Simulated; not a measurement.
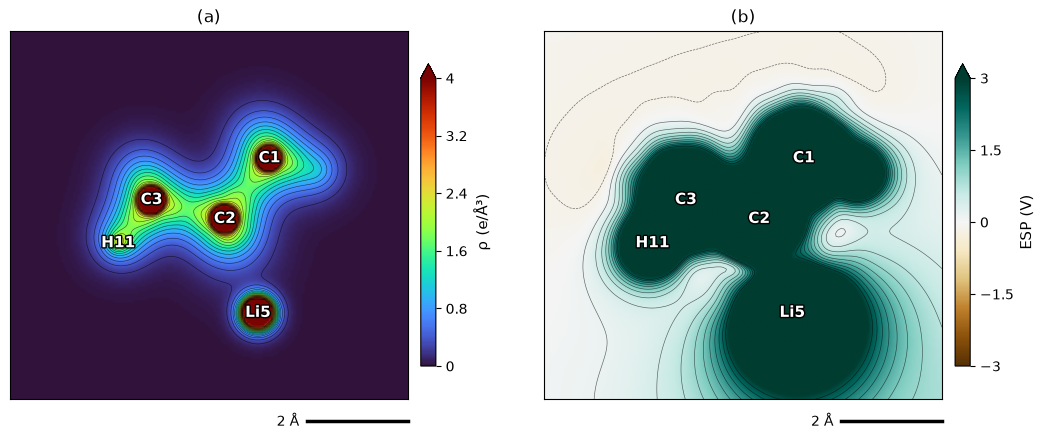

C3H6ClLi (SMILES C[C+](C)[Li-][Cl]). (a) total electron density; (b) molecular electrostatic potential on the plane of atoms C3, C2 and Li5.

Geometry: B3LYP/6-31G*.

Method: isolated molecule in a Gaussian basis; Kohn-Sham density functional theory, functional PBE0.

```yaml
atoms:
  - { symbol: C, position_ang: [-1.1545, 0.4426, -0.4181] }
  - { symbol: C, position_ang: [0.3090, 0.5782, -0.7530] }
  - { symbol: C, position_ang: [0.5250, 0.8004, -2.2282] }
  - { symbol: Cl, position_ang: [0.8273, 2.5878, 0.1252] }
  - { symbol: Li, position_ang: [1.7543, 0.6572, 0.6037] }
  - { symbol: H, position_ang: [-1.8167, 1.1484, -0.9436] }
  - { symbol: H, position_ang: [-1.3565, 0.5017, 0.6559] }
  - { symbol: H, position_ang: [-1.4391, -0.5723, -0.7438] }
  - { symbol: H, position_ang: [-0.1866, 1.4957, -2.7004] }
  - { symbol: H, position_ang: [0.3761, -0.1855, -2.7003] }
  - { symbol: H, position_ang: [1.5437, 1.1195, -2.4697] }
```

**Interpret the plot.**

Atoms in the plane: C, Li and H.
C–C (1.51 Å): ρ at the midpoint is about 1.7 e/Å³.
C–Li (1.98 Å): ρ is about 0.47 e/Å³ halfway.
C–H (1.09 Å): ρ at the midpoint is about 2 e/Å³.
The potential has no marked negative region in this plane.

The run behind this (11 atoms in its input) took 12 s of wall time on one thread of Arm Neoverse V2. Command: `dft run input.yaml --threads 1 --pin off --max-ram 2610MiB --events-out events.jsonl --progress --plain --runs-dir runs`. The host was shared, so the time is rough. The program was a development build.
